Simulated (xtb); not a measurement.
C₂H₂BrClGe: energy and gradient calculation

- system: C₂H₂BrClGe
- method: GFN1-xTB (xtb 6.7.1)

A bond length was changed on purpose from its optimised value.

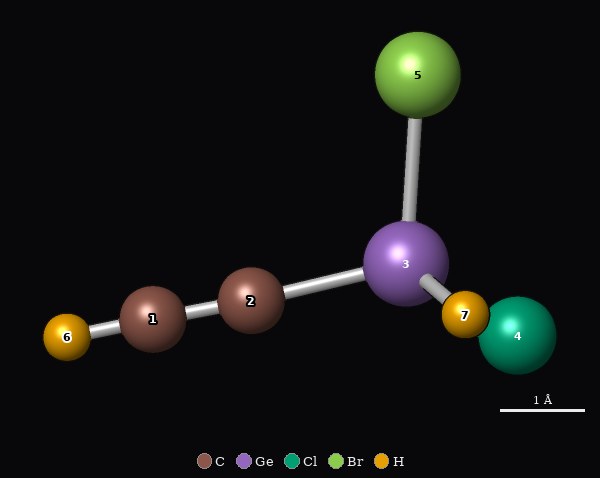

Figure 1. The structure (ball-and-stick view, seen at a tilt; atoms are numbered from 1 in the order of the input). Sticks mark near contacts. Bond lengths as drawn: Br–Ge 2.29 Å, C–C 1.20 Å, C–Ge 1.91 Å, C–H 1.05 Å and Ge–H 1.52 Å.

## Input file (struc.xyz)
```
7

C     -0.31255300     0.46638300     2.57643400
C      0.25640700     0.43474300     1.51743400
Ge     1.10405700     0.46152300    -0.19394600
Cl    -0.59876000    -1.17432000    -2.28250000
Br     1.22402700     2.64984300    -0.84133600
H     -0.79838300     0.47976300     3.51119400
H      2.53077700    -0.04629700    -0.11023600
```

## File xcontrol
```
$chrg 0
$spin 0
$end
```

Run on 1 thread of Intel Xeon (Granite Rapids), 16 GiB of memory available, shared host.

Run as:
```bash
xtb struc.xyz --grad --gfn1 --json --input xcontrol | tee xtb.out
```

## What the program printed
```
* xtb version 6.7.1
   ID    Z sym.   atoms
    1    6 C      1, 2
    2   32 Ge     3
    3   17 Cl     4
    4   35 Br     5
    5    1 H      6, 7

           -------------------------------------------------
          |                Calculation Setup                |
           -------------------------------------------------

          program call               : xtb struc.xyz --grad --gfn1 --json --input xcontrol
          coordinate file            : struc.xyz
          omp threads                :                     1

molecular fragmentation (1/2 indicates fragments):
1112111
# atoms in fragment 1/2:     6     1
 fragment masses (1/2) :      178.57       35.45
CMA distance (Bohr)    :   7.041
constraining FC (au)   :  0.0500
########################################################################
[WARNING] Please study the warnings concerning your input carefully
-1- prog_main_parseArguments: The use of '--gfn1' is discouraged, please use '--gfn 1' next time
########################################################################

           -------------------------------------------------
          |                 G F N 1 - x T B                 |
           -------------------------------------------------

      * Hamiltonian:
        H0-scaling (s, p, d)           1.850000    2.250000    2.000000
        zeta-weighting                 0.000000
      * Dispersion:
        s8                             2.400000
        a1                             0.630000
        a2                             5.000000
        s9                             0.000000
      * Repulsion:
        kExp                           1.500000
        rExp                           1.000000
      * Coulomb:
        alpha                          2.000000
        third order                    atomic
        anisotropic                    false
      * Halogen bond correction:
        rad-scale                      1.300000
        damping                        0.440000

          ...................................................
          :                      SETUP                      :
          :.................................................:
          :  # basis functions                  42          :
          :  # atomic orbitals                  39          :
          :  # shells                           17          :
          :  # electrons                        28          :
          :  # halogen bonds                     0          :
          :  max. iterations                   250          :
          :  Hamiltonian                  GFN1-xTB          :
          :  restarted?                      false          :
          :  GBSA solvation                  false          :
          :  PC potential                    false          :
          :  electronic temp.          300.0000000     K    :
          :  accuracy                    1.0000000          :
          :  -> integral cutoff          0.2500000E+02      :
          :  -> integral neglect         0.1000000E-07      :
          :  -> SCF convergence          0.1000000E-05 Eh   :
          :  -> wf. convergence          0.2000000E-04 e    :
          :  Broyden damping             0.4000000          :
          :  net charge                          0          :
          :  unpaired electrons                  0          :
          ...................................................

 iter      E             dE          RMSdq      gap      omega  full diag
   1    -15.0204881 -0.150205E+02  0.813E+00    2.06       0.0  T
   2    -14.7066861  0.313802E+00  0.631E+00    2.31       1.0  T
   3    -14.7079980 -0.131189E-02  0.633E+00    1.17       1.0  T
   4    -15.1699220 -0.461924E+00  0.199E+00    2.40       1.0  T
   5    -15.2029247 -0.330028E-01  0.723E-01    1.98       1.0  T
   6    -15.2041142 -0.118950E-02  0.505E-01    1.89       1.0  T
   7    -15.2071747 -0.306050E-02  0.964E-02    1.76       1.0  T
   8    -15.2072076 -0.328669E-04  0.448E-02    1.76       1.0  T
   9    -15.2072357 -0.281326E-04  0.841E-03    1.77       4.5  T
  10    -15.2072360 -0.215216E-06  0.196E-03    1.77      19.3  T
  11    -15.2072360 -0.200671E-07  0.859E-04    1.77      44.0  T
  12    -15.2072360 -0.894620E-08  0.178E-04    1.77     212.3  T
  13    -15.2072360 -0.482723E-09  0.399E-05    1.77     948.1  T

   *** convergence criteria satisfied after 13 iterations ***

         #    Occupation            Energy/Eh            Energy/eV
      -------------------------------------------------------------
         1        2.0000           -0.8301510             -22.5896
       ...           ...                  ...                  ...
         8        2.0000           -0.5058418             -13.7647
         9        2.0000           -0.4990759             -13.5805
        10        2.0000           -0.4914123             -13.3720
        11        2.0000           -0.4883472             -13.2886
        12        2.0000           -0.4414103             -12.0114
        13        2.0000           -0.4349550             -11.8357
        14        2.0000           -0.4339329             -11.8079 (HOMO)
        15                         -0.3688467             -10.0368 (LUMO)
        16                         -0.2635964              -7.1728
        17                         -0.2487164              -6.7679
        18                         -0.2054246              -5.5899
        19                         -0.1942072              -5.2846
       ...                                ...                  ...
        39                          1.2937331              35.2043
      -------------------------------------------------------------
                  HL-Gap            0.0650862 Eh            1.7711 eV
             Fermi-level           -0.4013898 Eh          -10.9224 eV

 SCC (total)                   0 d,  0 h,  0 min,  0.006 sec
 SCC setup                      ...        0 min,  0.000 sec (  0.740%)
 Dispersion                     ...        0 min,  0.000 sec (  0.324%)
 classical contributions        ...        0 min,  0.000 sec (  0.126%)
 integral evaluation            ...        0 min,  0.002 sec ( 24.225%)
 iterations                     ...        0 min,  0.002 sec ( 34.563%)
 molecular gradient             ...        0 min,  0.003 sec ( 39.016%)
 printout                       ...        0 min,  0.000 sec (  0.933%)

         :::::::::::::::::::::::::::::::::::::::::::::::::::::
         ::                     SUMMARY                     ::
         :::::::::::::::::::::::::::::::::::::::::::::::::::::
         :: total energy             -15.053450445857 Eh    ::
         :: gradient norm              0.058147084568 Eh/a0 ::
         :: HOMO-LUMO gap              1.771084392423 eV    ::
         ::.................................................::
         :: SCC energy               -15.207235982135 Eh    ::
         :: -> electrostatic           0.021477531440 Eh    ::
         :: repulsion energy           0.156874094925 Eh    ::
         :: dispersion energy         -0.003088558647 Eh    ::
         :: halogen bond corr.         0.000000000000 Eh    ::
         :: add. restraining           0.000000000000 Eh    ::
         :: total charge               0.000000000000 e     ::
         :::::::::::::::::::::::::::::::::::::::::::::::::::::

           -------------------------------------------------
          |                Property Printout                |
           -------------------------------------------------

    * Orbital Energies and Occupations

         #    Occupation            Energy/Eh            Energy/eV
      -------------------------------------------------------------
         1        2.0000           -0.8301510             -22.5896
         2        2.0000           -0.7581772             -20.6311
         3        2.0000           -0.6636771             -18.0596
         4        2.0000           -0.6366244             -17.3234
         5        2.0000           -0.5969853             -16.2448
         6        2.0000           -0.5182134             -14.1013
         7        2.0000           -0.5140025             -13.9867
         8        2.0000           -0.5058418             -13.7647
         9        2.0000           -0.4990759             -13.5805
        10        2.0000           -0.4914123             -13.3720
        11        2.0000           -0.4883472             -13.2886
        12        2.0000           -0.4414103             -12.0114
        13        2.0000           -0.4349550             -11.8357
        14        2.0000           -0.4339329             -11.8079 (HOMO)
        15                         -0.3688467             -10.0368 (LUMO)
        16                         -0.2635964              -7.1728
        17                         -0.2487164              -6.7679
        18                         -0.2054246              -5.5899
        19                         -0.1942072              -5.2846
        20                         -0.1718562              -4.6764
        21                         -0.1544394              -4.2025
        22                         -0.1474223              -4.0116
        23                         -0.1257189              -3.4210
        24                         -0.1156682              -3.1475
        25                         -0.1051689              -2.8618
       ...                                ...                  ...
        39                          1.2937331              35.2043
      -------------------------------------------------------------
                  HL-Gap            0.0650862 Eh            1.7711 eV
             Fermi-level           -0.4013898 Eh          -10.9224 eV

  Mulliken/CM5 charges         n(s)   n(p)   n(d)
     1C    -0.00895 -0.06068   1.115  2.894  0.000
     2C    -0.06676 -0.05816   1.182  2.885  0.000
     3Ge    0.43269  0.32675   1.357  1.562  0.648
     4Cl   -0.41681 -0.41585   1.957  5.461 -0.001
     5Br   -0.01651  0.01331   1.954  5.073 -0.011
     6H     0.07734  0.13238   0.923  0.000  0.000
     7H    -0.00100  0.06226   1.001  0.000  0.000

Wiberg/Mayer (AO) data.
largest (>0.10) Wiberg bond orders for each atom

 ---------------------------------------------------------------------------
     #   Z sym  total        # sym  WBO       # sym  WBO       # sym  WBO
 ---------------------------------------------------------------------------
     1   6 C    3.981 --     2 C    2.830     6 H    0.969     3 Ge   0.127
     2   6 C    3.949 --     1 C    2.830     3 Ge   1.007
     3  32 Ge   4.268 --     5 Br   1.371     2 C    1.007     7 H    0.876
                             4 Cl   0.869     1 C    0.127
     4  17 Cl   0.996 --     3 Ge   0.869
     5  35 Br   1.519 --     3 Ge   1.371
     6   1 H    0.991 --     1 C    0.969
     7   1 H    1.004 --     3 Ge   0.876
 ---------------------------------------------------------------------------

Topologies differ in total number of bonds
Writing topology from bond orders to xtbtopo.mol

 dipole moment from electron density (au)
     X       Y       Z
   1.3884   0.8654   2.3213  total (Debye):    7.218

           -------------------------------------------------
          | TOTAL ENERGY              -15.053450445857 Eh   |
          | GRADIENT NORM               0.058147084568 Eh/α |
          | HOMO-LUMO GAP               1.771084392423 eV   |
           -------------------------------------------------

------------------------------------------------------------------------
------------------------------------------------------------------------
 total:
 *  cpu-time:     0 d,  0 h,  0 min,  0.011 sec
 * ratio c/w:     1.000 speedup
 SCF:
 *  cpu-time:     0 d,  0 h,  0 min,  0.006 sec
 * ratio c/w:     1.000 speedup
```

## Standard error
```
normal termination of xtb
```

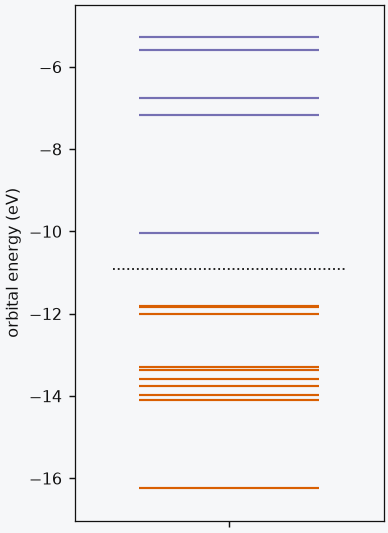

Figure 2. Orbital energies near the frontier; the dotted line parts filled from empty levels, and levels within 0.02 eV of each other stand side by side. Highest filled −11.81 eV, lowest empty −10.04 eV, 1.77 eV apart.

## Key numbers

| quantity | value |
| --- | --- |
| outcome | converged |
| electrons treated | 28 |
| total energy | −15.053450 hartree |
| dispersion energy | −0.003089 hartree |
| basis functions | 42 |
| largest force | 2.224 eV/Å |
| HOMO | −11.81 eV |
| LUMO | −10.04 eV |
| dipole moment | 7.22 D |
| peak memory | 0.068 GiB |
